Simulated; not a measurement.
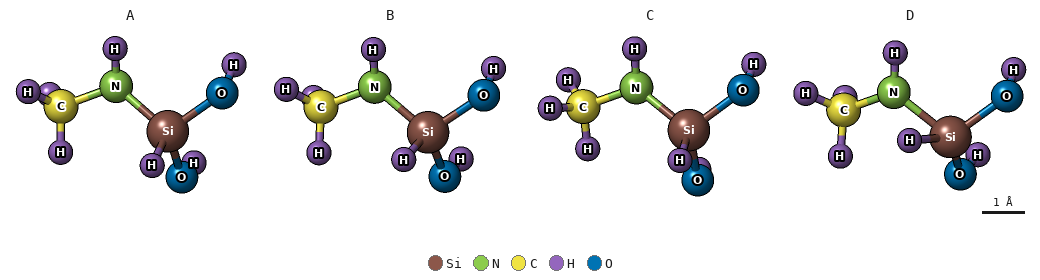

4 geometries from one relaxation of CH7NO2Si (started from a transition state, displaced along its imaginary mode), in shuffled order. The picture is a ball-and-stick view, seen from a free direction.

Method: RKS PBE0-D4/def2-TZVP. (force threshold 0.005 eV/Å; at most 200 steps)

**Order the frames from highest to lowest energy.**

D, B, A, C. They are steps 0, 3, 5, 14, at +227.7 kJ/mol, +34.2 kJ/mol, +6.44 kJ/mol relative to the last. An H atom moves most after the best rigid fit: 0.89 Å. Largest moves by element: H 0.89 Å, O 0.40 Å, N 0.34 Å, Si 0.19 Å, C 0.19 Å. Among the contacts that change: H–Si 1.530 → 1.476 Å, O–Si 1.689 → 1.640 Å, N–Si 1.735 → 1.711 Å, O–Si 1.663 → 1.641 Å. Among the angles between lasting bonds that change: N–Si–H 66.3° → 117.9°, H–Si–O 134.4° → 103.9°, H–Si–O 115.3° → 104.5°. After 13 accepted moves (14 points after the start) the energy has fallen by 227.7 kJ/mol. Largest force component: 2 eV/Å at the start, 0.0038 eV/Å at the end. The line search rejected the trial step at point 12 of the run, counted from 0.

Run time: the PBE0-D4/def2-TZVP run behind this (12 atoms in its input) took 27 s on 8 threads of Arm Neoverse V1. The command was `dft run in.yaml --threads 8 --pin off --events-out ev --progress --plain --max-ram 19148MiB`. The host was shared, and the program was a development build.
